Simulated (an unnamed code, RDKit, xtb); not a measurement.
**C3H3BrO: ranking a sample of isomers**

Which of a sample of isomers of C3H3BrO is the most stable in the gas at 298.15 K, and what are its properties? The sample is small against all isomers, and the most stable one of this formula need not be in it.

The funnel: GFN2-xTB relaxations, single points with a density functional, relaxations at PBE-D3(BJ)/def2-SVP, harmonic vibrations, and a last energy at a higher level. All values are calculated.

**1. Possible bonding patterns**

Isomers were taken from a list of plausible structures; this is a sample, not all of them. That gives 3 candidates.

```csv
label,SMILES,spin
c053,C=C(Br)C=O,singlet
c406,O=C/C=C\Br,singlet
c582,O=C/C=C/Br,singlet
```

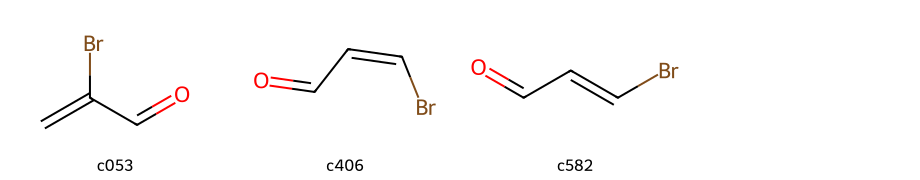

Structural formulas of the candidates.

Candidates are built by distance geometry, with a force field where one applies, in up to four conformers (letters a to d).

**2. First filter: tight binding**

All 6 starts are relaxed the same way. One of them, c406a (taken from a list of positional isomers, embedded by distance geometry and MMFF94), in full:

File start.xyz:

```xyz
8
c406a
C      0.665085     0.351224     2.228854
C      0.495917    -1.124178     2.124573
C      1.167934    -1.897534     1.209161
Br     2.500897    -1.346554     0.046195
O     -0.045208     0.925913     3.046072
H      1.409495     0.832503     1.580280
H     -0.195018    -1.580280     2.736537
H      1.079089    -2.964368     1.218943
```

Run with:

```
$ xtb start.xyz --gfn 2 --opt
```

The program printed, cut to the lines that bear on the results:

```text
* xtb version 6.7.1
[...]
          :  # basis functions                  29          :
[...]
          :  # electrons                        28          :
[...]
          :  Hamiltonian                  GFN2-xTB          :
[...]
          :  net charge                          0          :
          :  unpaired electrons                  0          :
[...]
   *** convergence criteria satisfied after 13 iterations ***
[...]
   *** GEOMETRY OPTIMIZATION CONVERGED AFTER 7 ITERATIONS ***
[...]
   *** convergence criteria satisfied after 3 iterations ***
[...]
         ::                     SUMMARY                     ::
         :::::::::::::::::::::::::::::::::::::::::::::::::::::
         :: total energy             -16.040359675415 Eh    ::
         :: gradient norm              0.000376297022 Eh/a0 ::
         :: HOMO-LUMO gap              2.582346945198 eV    ::
         ::.................................................::
         :: SCC energy               -16.207361629608 Eh    ::
         :: -> isotropic ES            0.023952762261 Eh    ::
         :: -> anisotropic ES          0.001182677682 Eh    ::
         :: -> anisotropic XC          0.003549383772 Eh    ::
         :: -> dispersion             -0.004899314187 Eh    ::
         :: repulsion energy           0.167001954193 Eh    ::
         :: add. restraining           0.000000000000 Eh    ::
         :: total charge              -0.000000000000 e     ::
         :::::::::::::::::::::::::::::::::::::::::::::::::::::
[...]
        14        2.0000           -0.4184215             -11.3858 (HOMO)
        15                         -0.3235220              -8.8035 (LUMO)
[...]
     #   Z          covCN         q      C6AA      α(0)
     1   6          2.763     0.215    23.450     7.930
     2   6          2.959    -0.056    29.378     8.890
     3   6          2.830     0.051    26.840     8.489
     4  35          0.994    -0.104   187.858    22.099
     5   8          0.857    -0.314    20.027     6.000
     6   1          0.922     0.038     2.475     2.460
     7   1          0.925     0.087     1.913     2.163
     8   1          0.927     0.082     1.962     2.190
[...]
     #   Z sym  total        # sym  WBO       # sym  WBO       # sym  WBO
 ---------------------------------------------------------------------------
     1   6      3.928 --     5      1.880     2      1.072     6      0.926
     2   6      3.987 --     3      1.819     1      1.072     7      0.947
     3   6      3.948 --     2      1.819     4      1.054     8      0.961
     4  35      1.238 --     3      1.054
     5   8      2.097 --     1      1.880
     6   1      0.999 --     1      0.926
     7   1      0.993 --     2      0.947
     8   1      0.993 --     3      0.961
 ---------------------------------------------------------------------------
[...]
molecular dipole:
                 x           y           z       tot (Debye)
 q only:        0.059      -0.938      -0.234
   full:       -0.159      -1.201      -0.061       3.082
molecular quadrupole (traceless):
[...]
          | TOTAL ENERGY              -16.040359675415 Eh   |
          | GRADIENT NORM               0.000376297022 Eh/α |
          | HOMO-LUMO GAP               2.582346945198 eV   |
           -------------------------------------------------
[...]
```

**3. What the search left**

6 of the 6 relaxations converged. 6 distinct structures remain:

```csv
label,start,SMILES after,spin,energy (kcal/mol)
c582b,drawn,O=C/C=C/Br,singlet,0.0
c582a,drawn,O=C/C=C/Br,singlet,0.3
c406a,drawn,O=C/C=C\Br,singlet,0.7
c053a,drawn,C=C(Br)C=O,singlet,1.4
c406b,drawn,O=C/C=C\Br,singlet,2.3
c053b,drawn,C=C(Br)C=O,singlet,2.8
```

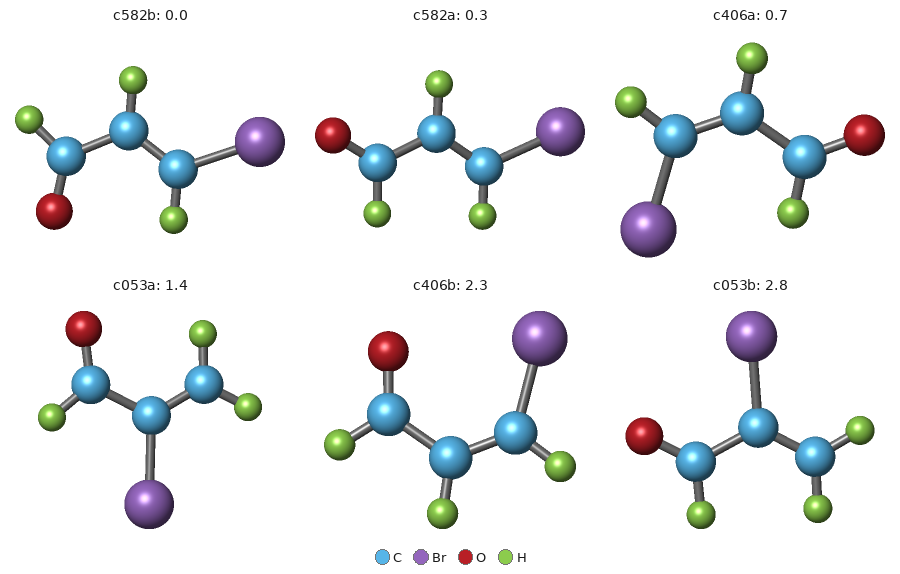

The 6 lowest minima that did not fall apart, with their GFN2-xTB energies in kcal/mol.

**4. Single points on the low minima**

A choice of the minima (the low ones first, few conformers of a pattern, up to a cap) and the lowest that fell apart get a single point at r2SCAN-D4/def2-SVP on the tight-binding geometry, and one at HF/STO-3G for comparison. Some singlets are also tried as triplets at the same geometry (label ending in t). The first, c582b:

File input.yaml:

```yaml
crystal:
  periodic: [false, false, false]
  atoms:
    - {symbol: C, position_ang: [0.272191, 0.279073, 2.204039]}
    - {symbol: C, position_ang: [1.280042, -0.777365, 2.059887]}
    - {symbol: C, position_ang: [1.072445, -1.792581, 1.222396]}
    - {symbol: Br, position_ang: [2.284933, -3.189846, 0.959819]}
    - {symbol: O, position_ang: [-0.777182, 0.321924, 1.615842]}
    - {symbol: H, position_ang: [0.560152, 1.067176, 2.923624]}
    - {symbol: H, position_ang: [2.180108, -0.697697, 2.650274]}
    - {symbol: H, position_ang: [0.169847, -1.868080, 0.632859]}
basis:
  gaussian:
    orbitals: def2-SVP
hamiltonian:
  xc: {name: r2SCAN}
  dispersion: d4
scf:
  lower_state_search: off
output: {orbitals: {seedname: orbitals}}
```

Run with:

```
$ dft run input.yaml --threads 2 --pin off --max-ram 5220MiB --events-out events.jsonl --progress --plain --runs-dir runs
```

The program printed, cut to the lines that bear on the results:

```text
Warning: RAYON_NUM_THREADS=2 ignored (pool sized by the plan → 2); use --threads N
Functional definition: r2SCAN
  name "r2SCAN"
[...]
1136 factors; their error is unknown
[...]
mean field -75236.59739556 eV, -2764.8939570896 hartree, gradient 9.4e-6 eV, S^2 0.000000; 0 other end points of the search recorded, 0 dependent functions left out
reference -75236.59740292 eV, -2764.8939573598 hartree; 32, 32 occupied and 71, 71 virtual orbitals, 1136 factors
Total energy: -75236.63904171 eV, -2764.8954875573 hartree
Checks for a lower state left out: stability, starts, cluster_reference, orbital_swaps, neighbouring_geometries, increment
```

Wall time 1.9 s (2 threads of Arm Neoverse V1, shared host); peak memory 0.13 GiB.

Relative energies in kcal/mol, each column from its lowest structure that stays in one piece:

```csv
label,SMILES,spin,GFN2-xTB,HF/STO-3G,r2SCAN-D4/def2-SVP
c582a,O=C/C=C/Br,singlet,0.3,0.0,0.0
c582b,O=C/C=C/Br,singlet,0.0,0.0,0.8
c053b,C=C(Br)C=O,singlet,2.8,1.4,1.2
c406a,O=C/C=C\Br,singlet,0.7,0.6,1.3
c053a,C=C(Br)C=O,singlet,1.4,1.2,1.4
c406b,O=C/C=C\Br,singlet,2.3,2.5,4.1
c582at,O=C/C=C/Br,triplet,–,–,67.7
c053bt,C=C(Br)C=O,triplet,–,–,70.6
```

**5. Third filter: density-functional geometries**

3 candidates are relaxed at PBE-D3(BJ)/def2-SVP (chosen among the lowest in one piece, one conformer a pattern). The first, c582a:

File input.yaml:

```yaml
crystal:
  periodic: [false, false, false]
  atoms:
    - {symbol: C, position_ang: [-1.635701, 1.256553, 1.575664]}
    - {symbol: C, position_ang: [-1.513008, 1.189722, 0.118998]}
    - {symbol: C, position_ang: [-0.327302, 1.248000, -0.482396]}
    - {symbol: Br, position_ang: [-0.104070, 1.166592, -2.340264]}
    - {symbol: O, position_ang: [-2.677838, 1.200667, 2.172205]}
    - {symbol: H, position_ang: [-0.669615, 1.366485, 2.105228]}
    - {symbol: H, position_ang: [-2.432040, 1.088461, -0.440856]}
    - {symbol: H, position_ang: [0.603317, 1.349673, 0.057447]}
basis:
  gaussian: {orbitals: def2-SVP}
total_charge: 0
hamiltonian: {xc: {name: PBE}, dispersion: d3bj}
scf: {lower_state_search: off}
relax: {f_tol: 0.003}
```

Run with:

```
$ dft run input.yaml --threads 2 --pin off --max-ram 5220MiB --events-out events.jsonl --progress --plain --runs-dir runs
```

The program printed, cut to the lines that bear on the results:

```text
Warning: RAYON_NUM_THREADS=2 ignored (pool sized by the plan → 2); use --threads N
[...]
Functional definition: PBE
  name "PBE"
[...]
1136 factors; their error is unknown
[...]
mean field -75223.19759993 eV, -2764.4015236826 hartree, gradient 3.8e-6 eV, S^2 0.000000; 0 other end points of the search recorded, 0 dependent functions left out
[...]
reference -75223.19762707 eV, -2764.4015246801 hartree; 32, 32 occupied and 71, 71 virtual orbitals, 1136 factors
relax step   1: F+E_penalty+E_count = -75223.37324255 eV  Δ(F+E_penalty+E_count) = +0.000e0 eV  max|allowed force component| = 1.405e0 eV/Å  Δτ_max = 0.0000 Å  (20 SCF iters, accepted)
[...]
relax step   7: F+E_penalty+E_count = -75223.43225646 eV  Δ(F+E_penalty+E_count) = -2.395e-5 eV  max|allowed force component| = 3.627e-3 eV/Å  Δτ_max = 0.0034 Å  (24 SCF iters, accepted)
[...]
Total energy: -75223.43228519 eV, -2764.4101482069 hartree
Atom 0 at    -1.631674     1.256576     1.578741 Å, force    -0.000079    -0.000002     0.000082 eV/Å
Atom 1 at    -1.539468     1.183713     0.107193 Å, force    -0.001175    -0.000093     0.000344 eV/Å
Atom 2 at    -0.332706     1.249825    -0.496129 Å, force     0.000652     0.000220     0.000973 eV/Å
Atom 3 at    -0.062965     1.170489    -2.349779 Å, force     0.000599     0.000088    -0.000231 eV/Å
Atom 4 at    -2.679265     1.204341     2.200739 Å, force    -0.000770     0.000038     0.000163 eV/Å
Atom 5 at    -0.633836     1.367459     2.104870 Å, force     0.000776     0.000020    -0.000179 eV/Å
Atom 6 at    -2.480116     1.075654    -0.455616 Å, force     0.000613    -0.000062     0.000123 eV/Å
Atom 7 at     0.603774     1.358096     0.076006 Å, force    -0.000615    -0.000208    -0.001273 eV/Å
Dipole moment:     0.423472     0.018488    -0.299309 e Å
Checks for a lower state left out: stability, starts, cluster_reference, orbital_swaps, neighbouring_geometries, increment
```

Wall time 9.9 s (2 threads of Arm Neoverse V1, shared host); peak memory 0.13 GiB.

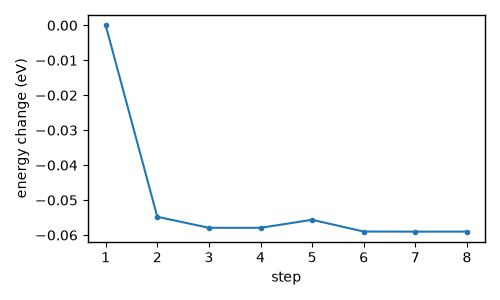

Energy along the run, all evaluated steps.

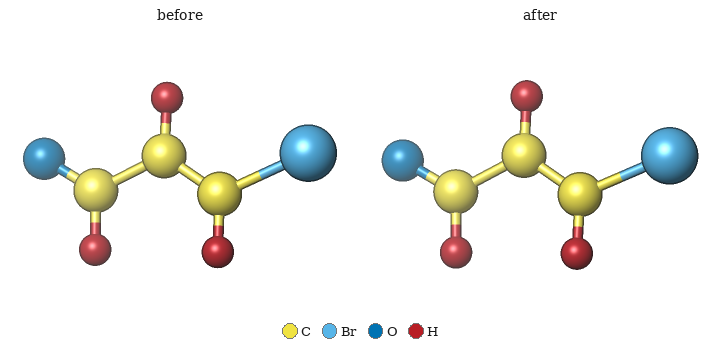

Before and after, at one scale.

After the run. Bond lengths: C1–C2 1.476 Å, C2–C3 1.351 Å, C3–Br4 1.875 Å, C1–O5 1.219 Å, C1–H6 1.133 Å, C2–H7 1.101 Å, C3–H8 1.103 Å. Angles: C1–C2–C3 119.9°, C2–C1–O5 124.1°, C2–C3–Br4 124.6°, C1–C2–H7 117.4°, C3–C2–H7 122.7°, C2–C1–H6 114.4°, O5–C1–H6 121.6°, C2–C3–H8 122.1°, Br4–C3–H8 113.3°.

**6. Ranking at PBE-D3(BJ)/def2-SVP**

```csv
label,spin,r2SCAN-D4/def2-SVP (kcal/mol),"PBE-D3(BJ)/def2-SVP, relaxed (kcal/mol)",time
c582a,singlet,0.0,0.0,9.9 s
c406a,singlet,1.3,1.2,9.6 s
c053b,singlet,1.2,1.4,9 s
```

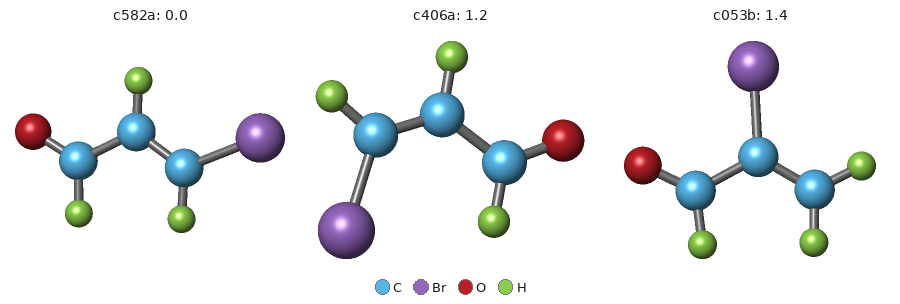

The relaxed structures, with energies at PBE-D3(BJ)/def2-SVP in kcal/mol.

(Continued in part 2 of 2.)
